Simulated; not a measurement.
# Counting the atoms in a cell of InCl₃

InCl₃ in the tetragonal space group I4/mcm, with a = 6.804 Å and c = 10.090 Å. Cell and atoms were relaxed with PBEsol.

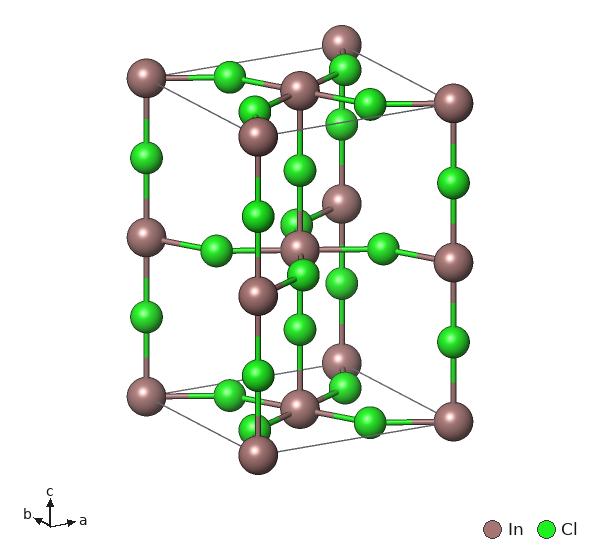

An atom on a face belongs half to this cell, one on an edge a quarter and one at a corner an eighth, since the neighbouring cells share it. That gives:

| element | place | drawn | share of each | atoms |
| --- | --- | --- | --- | --- |
| In | at a corner | 8 | 1/8 | 1 |
| In | on an edge | 4 | 1/4 | 1 |
| In | on a face | 2 | 1/2 | 1 |
| In | inside | 1 | 1 | 1 |
| Cl | on an edge | 8 | 1/4 | 2 |
| Cl | on a face | 8 | 1/2 | 4 |
| Cl | inside | 6 | 1 | 6 |

So the cell holds 4 In and 12 Cl, which is four formula units of InCl₃.

Its volume is 467.04 Å³ and the atoms in it weigh 884.67 u, so the density is 884.67 × 1.6605 / 467.04 = 3.15 g/cm³.

The structure was constructed for the calculation and doesn't come from an experiment.

The run (cell relaxation, PBEsol, InCl3, 8 atoms, k-mesh 8×8×8, cutoff 420 eV) took 42 s on 4 threads of Arm Neoverse V2, shared host.
